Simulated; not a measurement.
# Which metal contacts H-GeGe-H chair? The Schottky-Mott estimate

If a metal and one layer of H-GeGe-H chair lined up by their vacuum levels alone, the barrier for electrons would be the work function less the affinity, and that for holes the ionisation energy less the work function. What does that give for common contact metals?

**Method.** Plane waves with PAW datasets (the program's set soft_2), PBE. Layers: cell and atoms relaxed with a dispersion term, band edges read against the vacuum level. Here the gap is 1.11 eV, the ionisation energy 4.89 eV and the affinity 3.78 eV. Metals: relaxed slabs of 7 layers at the tabulated experimental lattice constant, Fermi-Dirac smearing of 0.1 eV, Ni with spin. Labels allow 0.1 eV either way.

The runs side by side:

| metal | work function (eV) | barrier for electrons (eV) | barrier for holes (eV) | by the rule |
| --- | --- | --- | --- | --- |
| Sc(0001) | 3.59 | −0.19 | 1.30 | no barrier for electrons |
| Al(111) | 4.03 | 0.25 | 0.86 | favours electrons |
| Hf(0001) | 4.33 | 0.55 | 0.56 | mid-gap |
| Ti(0001) | 4.37 | 0.59 | 0.52 | mid-gap |
| Ag(111) | 4.49 | 0.71 | 0.40 | favours holes |
| Mo(110) | 4.56 | 0.78 | 0.33 | favours holes |
| Cu(111) | 4.82 | 1.04 | 0.07 | at the valence edge |
| W(110) | 4.84 | 1.06 | 0.05 | at the valence edge |
| Ru(0001) | 5.01 | 1.23 | −0.12 | no barrier for holes |
| Ni(111) | 5.06 | 1.28 | −0.17 | no barrier for holes |
| Pd(111) | 5.24 | 1.46 | −0.35 | no barrier for holes |
| Au(111) | 5.27 | 1.49 | −0.38 | no barrier for holes |
| Pt(111) | 5.71 | 1.93 | −0.82 | no barrier for holes |

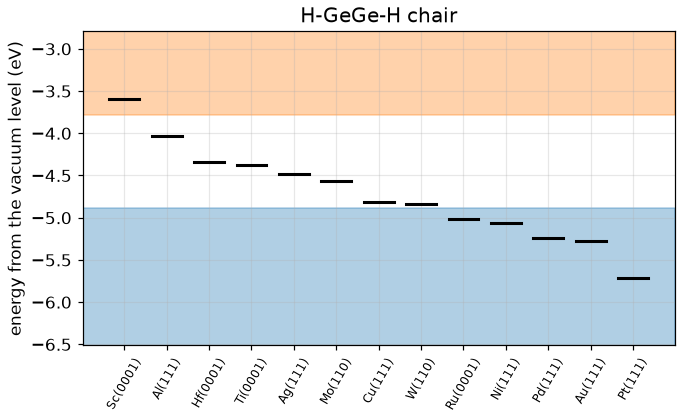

Fermi levels of the metals (black) against the layer's valence band (blue) and conduction band (orange).

What this shows: By the rule the Fermi level lies over the conduction edge for 1, inside the gap for 7 and under the valence edge for 5 of the 13 metals. The middle of the gap lies 4.33 eV under the vacuum level: metals with a smaller work function favour electrons, those with a larger one holes. Worked for Cu(111): 4.82 − 3.78 = 1.04 eV and 4.89 − 4.82 = 0.07 eV, which add up to the gap, 1.11 eV.

What the numbers leave out: This is the limit without any interaction. A real contact lowers the metal's work function by compressing its electron tail, moves charge and can pin the Fermi level, so barriers at bonded contacts depend far less on the metal; van der Waals contacts come nearer to the rule. The layer is built from a prototype, and its stability was not tested. PBE gaps usually lie under quasiparticle gaps, which makes the two barriers together too small, and a missing barrier can be an artefact of that. Spin-orbit coupling is left out. The table is a selection: not every member that was run is listed.

Wall times in the study that this comes from, which may hold more runs than are used here, on shared hosts:

| run | level | formula | atoms | k-mesh | cutoff | hardware | runs | wall time |
| --- | --- | --- | --- | --- | --- | --- | --- | --- |
| cell relaxation | PBE-D3(BJ) | GeH | 4 | 12×12×1 | 420 eV | 2 threads of Arm Neoverse V1 | 1 | 31 s |
| SCF, bands and DOS | PBE-D3(BJ) | GeH | 4 | 12×12×1 | 420 eV | 2 threads of Arm Neoverse V1 | 1 | 10 s |
| SCF and bands | PBE-D3(BJ) | GeH | 4 | 12×12×1 | 420 eV | 2 threads of Arm Neoverse V1 | 2 | 11 s each |
| SCF | PBE | Sc | 7 | 14×14×1 | 420 eV to 1350 eV | 2 threads of Intel Xeon 6975P-C (Granite Rapids) | 3 | 40 s to 3.2 min each |
| SCF | LDA | Sc | 7 | 14×14×1 | 420 eV to 1061.2 eV | 2 threads of Intel Xeon 6975P-C (Granite Rapids) | 2 | 42 s to 3.1 min each |
| SCF | PBEsol | Sc | 7 | 14×14×1 | 420 eV | 2 threads of Intel Xeon 6975P-C (Granite Rapids) | 1 | 42 s |
| SCF | RPBE | Sc | 7 | 14×14×1 | 420 eV | 2 threads of Intel Xeon 6975P-C (Granite Rapids) | 1 | 43 s |
| SCF | r2SCAN | Sc | 7 | 14×14×1 | 500 eV | 2 threads of Intel Xeon 6975P-C (Granite Rapids) | 1 | 67 s |
| relaxation of atoms | PBE | Sc | 7 | 14×14×1 | 420 eV | 2 threads of Intel Xeon 6975P-C (Granite Rapids) | 1 | 50 s |
| SCF | PBE | Al | 7 | 16×16×1 | 420 eV to 570 eV | 2 threads of Arm Neoverse V2 | 3 | 8.6 to 12 s each |
| SCF | LDA | Al | 7 | 16×16×1 | 420 eV to 598.7 eV | 2 threads of Arm Neoverse V2 | 2 | 8.1 to 12 s each |
| SCF | PBEsol | Al | 7 | 16×16×1 | 420 eV | 2 threads of Arm Neoverse V2 | 1 | 7.6 s |
| SCF | RPBE | Al | 7 | 16×16×1 | 420 eV | 2 threads of Arm Neoverse V2 | 1 | 7.6 s |
| SCF | r2SCAN | Al | 7 | 16×16×1 | 500 eV | 2 threads of Arm Neoverse V2 | 1 | 16 s |
| relaxation of atoms | PBE | Al | 7 | 16×16×1 | 420 eV | 2 threads of Arm Neoverse V2 | 1 | 13 s |
| SCF | PBE | Hf | 7 | 15×15×1 | 420 eV to 1230 eV | 4 threads of Intel Xeon 6975P-C (Granite Rapids) | 3 | 51 s to 2.9 min each |
| SCF | LDA | Hf | 7 | 15×15×1 | 420 eV to 789.1 eV | 4 threads of Intel Xeon 6975P-C (Granite Rapids) | 2 | 45 to 48 s each |
| SCF | PBEsol | Hf | 7 | 15×15×1 | 420 eV | 4 threads of Intel Xeon 6975P-C (Granite Rapids) | 1 | 49 s |
| SCF | RPBE | Hf | 7 | 15×15×1 | 420 eV | 4 threads of Intel Xeon 6975P-C (Granite Rapids) | 1 | 49 s |
| SCF | r2SCAN | Hf | 7 | 15×15×1 | 500 eV | 4 threads of Intel Xeon 6975P-C (Granite Rapids) | 1 | 85 s |
| relaxation of atoms | PBE | Hf | 7 | 15×15×1 | 420 eV | 4 threads of Intel Xeon 6975P-C (Granite Rapids) | 1 | 2.8 min |
| SCF | PBE, spin-orbit | Hf | 7 | 15×15×1 | 420 eV | 4 threads of Intel Xeon 6975P-C (Granite Rapids) | 1 | 5.3 min |
| SCF | PBE | Ti | 7 | 16×16×1 | 420 eV to 1230 eV | 2 threads of Arm Neoverse N1 | 3 | 63 s to 7.6 min each |
| SCF | LDA | Ti | 7 | 16×16×1 | 420 eV to 1142.9 eV | 2 threads of Arm Neoverse N1 | 2 | 63 s to 6.5 min each |
| SCF | PBEsol | Ti | 7 | 16×16×1 | 420 eV | 2 threads of Arm Neoverse N1 | 1 | 62 s |
| SCF | RPBE | Ti | 7 | 16×16×1 | 420 eV | 2 threads of Arm Neoverse N1 | 1 | 60 s |
| SCF | r2SCAN | Ti | 7 | 16×16×1 | 500 eV | 2 threads of Arm Neoverse N1 | 1 | 2.1 min |
| relaxation of atoms | PBE | Ti | 7 | 16×16×1 | 420 eV | 2 threads of Arm Neoverse N1 | 1 | 3.1 min |
| SCF | PBE | various | 7 | 16×16×1 to 18×18×1 | 420 eV to 1800 eV | 4 threads of Arm Neoverse N1 | 24 | 37 s to 23 min each |
| SCF | LDA | various | 7 | 16×16×1 to 18×18×1 | 420 eV to 1251.7 eV | 4 threads of Arm Neoverse N1 | 16 | 36 s to 5.9 min each |
| SCF | PBEsol | various | 7 | 16×16×1 to 18×18×1 | 420 eV | 4 threads of Arm Neoverse N1 | 8 | 37 s to 1.7 min each |
| SCF | RPBE | various | 7 | 16×16×1 to 18×18×1 | 420 eV | 4 threads of Arm Neoverse N1 | 8 | 36 s to 1.7 min each |
| SCF | r2SCAN | various | 7 | 16×16×1 to 18×18×1 | 500 eV | 4 threads of Arm Neoverse N1 | 8 | 73 s to 3.1 min each |
| relaxation of atoms | PBE | various | 7 | 16×16×1 to 18×18×1 | 420 eV | 4 threads of Arm Neoverse N1 | 8 | 82 s to 4.4 min each |
| SCF | PBE, spin-orbit | various | 7 | 16×16×1 to 17×17×1 | 420 eV | 4 threads of Arm Neoverse N1 | 7 | 4.8 to 13 min each |
| SCF | PBE, spin-polarised | Ni | 7 | 19×19×1 | 420 eV to 1400 eV | 4 threads of Arm Neoverse N1 | 2 | 2.9 to 15 min each |
| SCF | LDA, spin-polarised | Ni | 7 | 19×19×1 | 420 eV to 1333.4 eV | 4 threads of Arm Neoverse N1 | 2 | 3.7 to 14 min each |
| SCF | PBEsol, spin-polarised | Ni | 7 | 19×19×1 | 420 eV | 4 threads of Arm Neoverse N1 | 1 | 2.9 min |
| SCF | RPBE, spin-polarised | Ni | 7 | 19×19×1 | 420 eV | 4 threads of Arm Neoverse N1 | 1 | 2.8 min |
| SCF | r2SCAN, spin-polarised | Ni | 7 | 19×19×1 | 500 eV | 4 threads of Arm Neoverse N1 | 1 | 34 min |
| relaxation of atoms | PBE, spin-polarised | Ni | 7 | 19×19×1 | 420 eV | 4 threads of Arm Neoverse N1 | 1 | 4.9 min |
